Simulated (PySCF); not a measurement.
Run report: C₂HF₃O₂, geometry relaxation

C₂HF₃O₂, computed with PBE0-D3(BJ)/def2-SVP geometry optimisation, gas phase (PySCF 2.14.0).

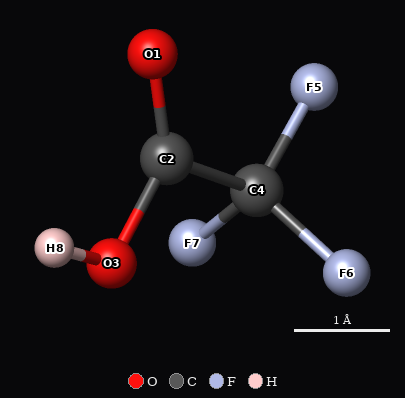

The starting structure (ball-and-stick view, seen at a tilt; atoms are numbered from 1 in the order of the input). Bond lengths as drawn: C–C 1.56 Å, C–F 1.33 to 1.34 Å, C–O 1.19 to 1.32 Å and H–O 0.97 Å.

**The input**
```
{"job": {"xc": "PBE0", "basis": "def2-SVP", "d3": "d3bj", "grid": 1, "kind": "geom"}, "charge": 0, "multiplicity": 1}
O      0.852346     1.286476    -0.867582
C      0.551482     0.325105    -0.233277
O      1.367062    -0.553357     0.311448
C     -0.923582    -0.077535     0.075321
F     -1.784533     0.786350    -0.453206
F     -1.202986    -1.288144    -0.418083
F     -1.143366    -0.119735     1.393211
H      2.301693    -0.340336     0.143038
```

The first line tells a small driver script what to run in PySCF; the rest is the geometry in Å.

Launch command:
```bash
OMP_NUM_THREADS=1 python <driver script> task.json out
```

**The program's output**
```
step   0  E = -525.88507830  max force = 0.010541
step   1  E = -525.88526601  max force = 0.012132
step   2  E = -525.88617323  max force = 0.005881
step   3  E = -525.88631935  max force = 0.002068
step   4  E = -525.88631712  max force = 0.003128
step   5  E = -525.88635345  max force = 0.000547
step   6  E = -525.88636589  max force = 0.000491
step   7  E = -525.88638324  max force = 0.000817
step   8  E = -525.88640785  max force = 0.000663
step   9  E = -525.88643700  max force = 0.000525
step  10  E = -525.88645739  max force = 0.000296
step  11  E = -525.88645346  max force = 0.000174
step  12  E = -525.88645719  max force = 0.000110
optimisation converged
```

**Trajectory as extended XYZ (Å, eV, eV/Å), 13 frames, from step=0 to step=12**
```
8
Properties=species:S:1:pos:R:3:forces:R:3 step=0 energy=-14310.06187
O     0.8524    1.2865   -0.8676    0.0065   0.1881  -0.1255
C     0.5515    0.3251   -0.2333   -0.5371  -0.0109   0.0256
O     1.3671   -0.5534    0.3115    0.2589  -0.4899   0.3045
C    -0.9236   -0.0775    0.0753   -0.5406  -0.0976   0.0840
F    -1.7845    0.7863   -0.4532    0.5420  -0.1231   0.0695
F    -1.2030   -1.2881   -0.4181    0.2838   0.2556   0.0234
F    -1.1434   -0.1197    1.3932    0.2910   0.0665  -0.2535
H     2.3017   -0.3403    0.1430   -0.3044   0.2112  -0.1281
8
Properties=species:S:1:pos:R:3:forces:R:3 step=1 energy=-14310.06698
O     0.5602    1.0428   -1.2872   -0.1173  -0.0796  -0.0724
C     0.3919    0.1619   -0.4988    0.2406   0.0891   0.1002
O     1.2262   -0.8444   -0.2663   -0.1064  -0.0225  -0.1202
C    -0.7934    0.1033    0.4823    0.6238   0.2184   0.2669
F    -1.4675    1.2339    0.4301   -0.2737  -0.0694  -0.1088
F    -1.5924   -0.9209    0.2355   -0.1403  -0.0259  -0.0640
F    -0.2920   -0.0287    1.7135   -0.2321  -0.0708   0.0360
H     1.9854   -0.7296   -0.8592    0.0052  -0.0392  -0.0378
8
Properties=species:S:1:pos:R:3:forces:R:3 step=2 energy=-14310.09166
O     0.5646    1.0479   -1.2824    0.0270   0.0166   0.0788
C     0.4284    0.1890   -0.4645   -0.1643  -0.1556  -0.1165
O     1.2330   -0.8492   -0.2760   -0.0316   0.0821   0.0310
C    -0.7732    0.1186    0.5018    0.1200   0.1437   0.3024
F    -1.5044    1.2115    0.4012    0.0698   0.1062  -0.0132
F    -1.5428   -0.9229    0.2242    0.0058  -0.2496  -0.1262
F    -0.3463   -0.0030    1.7609   -0.0253   0.0657  -0.1542
H     1.9591   -0.7737   -0.9154   -0.0014  -0.0091  -0.0020
8
Properties=species:S:1:pos:R:3:forces:R:3 step=3 energy=-14310.09564
O     0.5615    1.0541   -1.2745    0.0564  -0.0134  -0.0051
C     0.4233    0.1878   -0.4653   -0.0783  -0.0303   0.0118
O     1.2261   -0.8498   -0.2740    0.0148   0.0327  -0.0433
C    -0.7710    0.1202    0.5042    0.1063   0.0881   0.0987
F    -1.5007    1.2144    0.3963    0.0012  -0.0286   0.0284
F    -1.5271   -0.9329    0.2163   -0.0446  -0.0766   0.0072
F    -0.3454    0.0041    1.7616   -0.0581   0.0352  -0.1028
H     1.9516   -0.7796   -0.9149    0.0023  -0.0072   0.0052
8
Properties=species:S:1:pos:R:3:forces:R:3 step=4 energy=-14310.09558
O     0.5753    1.0519   -1.2699   -0.0938   0.0918  -0.0132
C     0.4202    0.1853   -0.4642    0.1608   0.0032  -0.0582
O     1.2259   -0.8507   -0.2808   -0.0526  -0.1034   0.0788
C    -0.7726    0.1214    0.5066    0.0198   0.0041   0.0090
F    -1.5048    1.2135    0.3967   -0.0110  -0.0389  -0.0248
F    -1.5246   -0.9385    0.2202   -0.0170   0.0193   0.0256
F    -0.3518    0.0123    1.7630    0.0142   0.0036  -0.0221
H     1.9509   -0.7769   -0.9219   -0.0205   0.0203   0.0048
8
Properties=species:S:1:pos:R:3:forces:R:3 step=5 energy=-14310.09657
O     0.5711    1.0577   -1.2692   -0.0074  -0.0033  -0.0016
C     0.4220    0.1871   -0.4662    0.0235   0.0251   0.0075
O     1.2233   -0.8519   -0.2787   -0.0148  -0.0247  -0.0095
C    -0.7705    0.1213    0.5049   -0.0128   0.0000   0.0095
F    -1.5050    1.2117    0.3965   -0.0126  -0.0083  -0.0281
F    -1.5233   -0.9385    0.2200   -0.0053   0.0034   0.0124
F    -0.3490    0.0119    1.7605    0.0278   0.0044   0.0096
H     1.9498   -0.7810   -0.9181    0.0017   0.0035   0.0003
8
Properties=species:S:1:pos:R:3:forces:R:3 step=6 energy=-14310.09691
O     0.5744    1.0619   -1.2642    0.0076  -0.0012   0.0065
C     0.4235    0.1889   -0.4642   -0.0066   0.0022  -0.0102
O     1.2198   -0.8549   -0.2820   -0.0029  -0.0095  -0.0087
C    -0.7702    0.1217    0.5056   -0.0093  -0.0088  -0.0245
F    -1.5084    1.2089    0.3914   -0.0041  -0.0073  -0.0002
F    -1.5199   -0.9412    0.2220    0.0079   0.0093   0.0253
F    -0.3481    0.0162    1.7612    0.0058   0.0147   0.0117
H     1.9473   -0.7833   -0.9202    0.0015   0.0004   0.0002
8
Properties=species:S:1:pos:R:3:forces:R:3 step=7 energy=-14310.09738
O     0.5817    1.0692   -1.2554    0.0139  -0.0006   0.0096
C     0.4249    0.1905   -0.4629   -0.0238  -0.0118  -0.0104
O     1.2145   -0.8598   -0.2880    0.0011   0.0019  -0.0102
C    -0.7701    0.1218    0.5055   -0.0209  -0.0232  -0.0420
F    -1.5138    1.2045    0.3852    0.0025   0.0021   0.0074
F    -1.5155   -0.9457    0.2271    0.0221   0.0145   0.0250
F    -0.3477    0.0240    1.7615    0.0043   0.0196   0.0204
H     1.9445   -0.7861   -0.9232    0.0008  -0.0023   0.0001
8
Properties=species:S:1:pos:R:3:forces:R:3 step=8 energy=-14310.09805
O     0.5926    1.0792   -1.2425    0.0136   0.0033   0.0097
C     0.4262    0.1920   -0.4615   -0.0273  -0.0257  -0.0098
O     1.2074   -0.8664   -0.2968   -0.0010   0.0079  -0.0088
C    -0.7706    0.1215    0.5048   -0.0176  -0.0240  -0.0341
F    -1.5210    1.1985    0.3768    0.0041   0.0095   0.0069
F    -1.5097   -0.9522    0.2350    0.0263   0.0117   0.0178
F    -0.3472    0.0354    1.7616    0.0026   0.0205   0.0179
H     1.9409   -0.7897   -0.9277   -0.0007  -0.0032   0.0005
8
Properties=species:S:1:pos:R:3:forces:R:3 step=9 energy=-14310.09884
O     0.6079    1.0928   -1.2236    0.0083   0.0063   0.0056
C     0.4275    0.1936   -0.4597   -0.0154  -0.0270  -0.0054
O     1.1974   -0.8751   -0.3092   -0.0050   0.0043  -0.0062
C    -0.7714    0.1209    0.5036   -0.0055  -0.0116  -0.0097
F    -1.5307    1.1902    0.3653    0.0013   0.0107  -0.0004
F    -1.5005   -0.9615    0.2459    0.0149   0.0035   0.0085
F    -0.3472    0.0520    1.7617    0.0022   0.0158   0.0072
H     1.9355   -0.7948   -0.9342   -0.0009  -0.0021   0.0004
8
Properties=species:S:1:pos:R:3:forces:R:3 step=10 energy=-14310.09939
O     0.6290    1.1114   -1.1961    0.0025   0.0013   0.0023
C     0.4296    0.1959   -0.4567   -0.0009  -0.0152  -0.0010
O     1.1833   -0.8869   -0.3270   -0.0035  -0.0030  -0.0044
C    -0.7721    0.1204    0.5025    0.0013  -0.0022  -0.0015
F    -1.5442    1.1784    0.3484   -0.0018   0.0076  -0.0035
F    -1.4865   -0.9746    0.2605    0.0000   0.0045   0.0059
F    -0.3479    0.0760    1.7622    0.0016   0.0069   0.0021
H     1.9272   -0.8023   -0.9442    0.0007   0.0001   0.0001
8
Properties=species:S:1:pos:R:3:forces:R:3 step=11 energy=-14310.09929
O     0.6486    1.1277   -1.1693   -0.0030  -0.0038  -0.0034
C     0.4316    0.1973   -0.4538    0.0078  -0.0050   0.0048
O     1.1703   -0.8980   -0.3447   -0.0024  -0.0062  -0.0015
C    -0.7729    0.1198    0.5016    0.0052   0.0041   0.0027
F    -1.5563    1.1671    0.3321    0.0006   0.0065  -0.0020
F    -1.4745   -0.9859    0.2752   -0.0090   0.0025   0.0015
F    -0.3489    0.0984    1.7624   -0.0005   0.0007  -0.0021
H     1.9204   -0.8081   -0.9537    0.0012   0.0014   0.0000
8
Properties=species:S:1:pos:R:3:forces:R:3 step=12 energy=-14310.09939
O     0.6434    1.1235   -1.1757    0.0018  -0.0025  -0.0026
C     0.4312    0.1965   -0.4544    0.0017  -0.0056   0.0018
O     1.1739   -0.8956   -0.3407   -0.0042  -0.0032   0.0002
C    -0.7727    0.1198    0.5018    0.0019   0.0020   0.0010
F    -1.5531    1.1702    0.3359    0.0030   0.0039  -0.0015
F    -1.4781   -0.9830    0.2718   -0.0041   0.0034   0.0026
F    -0.3488    0.0929    1.7625    0.0002   0.0020  -0.0014
H     1.9227   -0.8061   -0.9514   -0.0002   0.0000  -0.0001
```

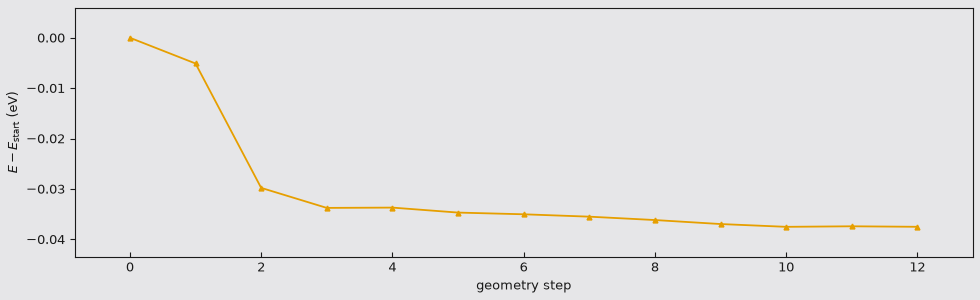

Progress of the relaxation, step by step (steps are counted from 0).

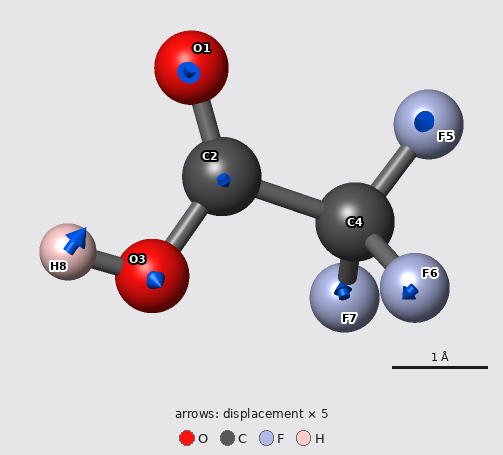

The starting structure with the displacements as blue arrows, magnified 5 times (ball-and-stick view, seen at a tilt). The two geometries are laid on each other by the best rigid fit. The atom that moves furthest after the best rigid fit is H8 (0.066 Å). By element the largest moves are H 0.066 Å, O 0.063 Å, F 0.055 Å, C 0.029 Å. Among the contacts that change: C2–C4 1.560 → 1.539 Å, C4–F5 1.329 → 1.319 Å, C2–O3 1.317 → 1.326 Å, C4–F6 1.337 → 1.329 Å. Among the angles that change: C2–O3–H8 112.2° → 107.6°. The energy falls by 0.038 eV in 12 geometry steps. The largest force component goes from 0.54 to 0.0056 eV/Å. (Atoms are counted from 1 in the order of the input.)

**Key numbers**

```csv
quantity,value
outcome,converged
total energy,−525.886457 hartree
dipole moment,2.20 D
point group,C1
hardware,"1 CPU thread, shared host"
wall time,43 s
peak memory,0.43 GiB
```

Hardware: one thread of Arm Neoverse V1. The machine was shared with other jobs.
